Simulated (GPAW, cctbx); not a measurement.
# Convergence of structure factors with the cutoff: Cu₅Si

Cu₅Si, trigonal, space group R32 (No. 155), a = 4.499 Å and c = 12.424 Å. Three structure factors of the conventional cell, by PBE in GPAW, with cutoffs from 250 eV to 750 eV on a 6 × 6 × 6 mesh. The cell and the atoms were relaxed with PBE first.

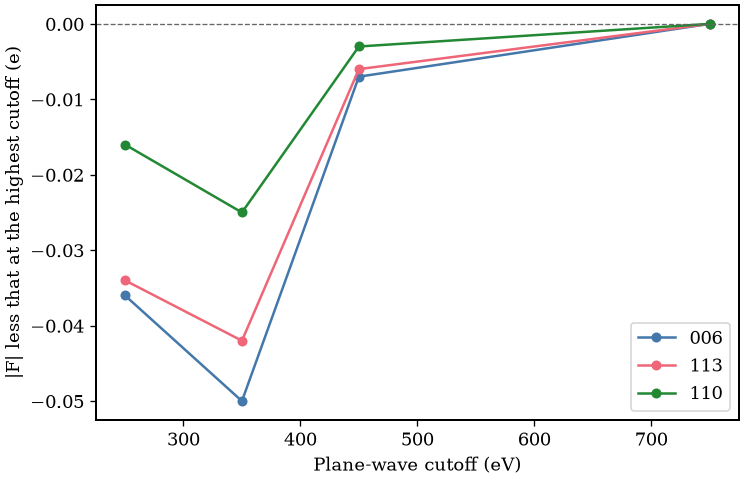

At 250 eV the worst of the three is off by 0.036 e from the last run. From 450 eV on, all three stay within 0.01 e of it. Bonding changes these structure factors by 2.99, 2.58 and 1.36 e, so even the coarsest run gives the change well.

Unless a measurement is named, the values are calculated.

Wall times of the underlying runs (Cu5Si), on shared hosts:

| program | run | level | atoms | k-mesh | cutoff | hardware | runs | wall time |
| --- | --- | --- | --- | --- | --- | --- | --- | --- |
| GPAW | SCF and density | PBE | 6 | 6×6×6 | 450 eV | 4 MPI ranks of Arm Neoverse V1 | 1 | 21 s |
| cctbx | structure factors | – | – | – | – | 1 thread of Arm Neoverse V1 | 4 | 0.33 to 0.35 s each |
| GPAW | SCF and density | PBE | 6 | 6×6×6 | 250 eV | 4 MPI ranks of Arm Neoverse V1 | 1 | 17 s |
| GPAW | SCF and density | PBE | 6 | 6×6×6 | 350 eV | 4 MPI ranks of Arm Neoverse V1 | 1 | 22 s |
| GPAW | SCF and density | PBE | 6 | 6×6×6 | 750 eV | 4 MPI ranks of Arm Neoverse V1 | 1 | 42 s |

Each time is that of one step. Some steps read the files of earlier runs, which need not all be listed here.
